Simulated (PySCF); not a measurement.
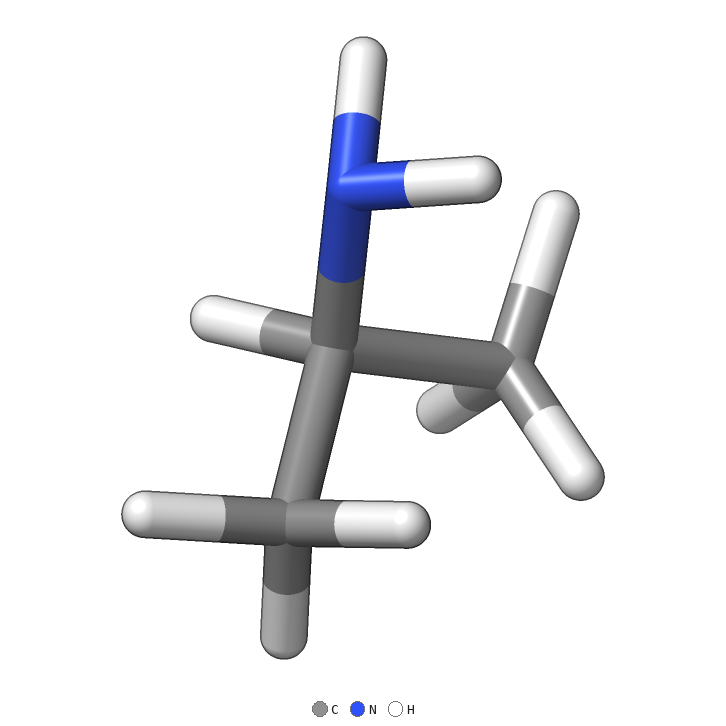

Geometry: a frame of a GFN2-xTB molecular-dynamics simulation, not a minimum. Level of theory: PBE0/def2-SVPD, gas phase (PySCF 2.14.0). Excitations: vertical, linear response.

What does the calculation give?

The species is C₃H₉N (`CC(C)N`).
- dipole moment: 1.34 D
- HOMO energy (Kohn–Sham orbital): −6.90 eV
- LUMO energy (Kohn–Sham orbital): 0.60 eV
- HOMO–LUMO gap: 7.50 eV
- mean static polarisability: 48.8 bohr³
- lowest vertical singlet excitation: 6.19 eV
- its oscillator strength: 0.029

Run time: the TDDFT PBE0/def2-SVPD run behind this (13 atoms in its input) took 33 s on one thread (processor not recorded).
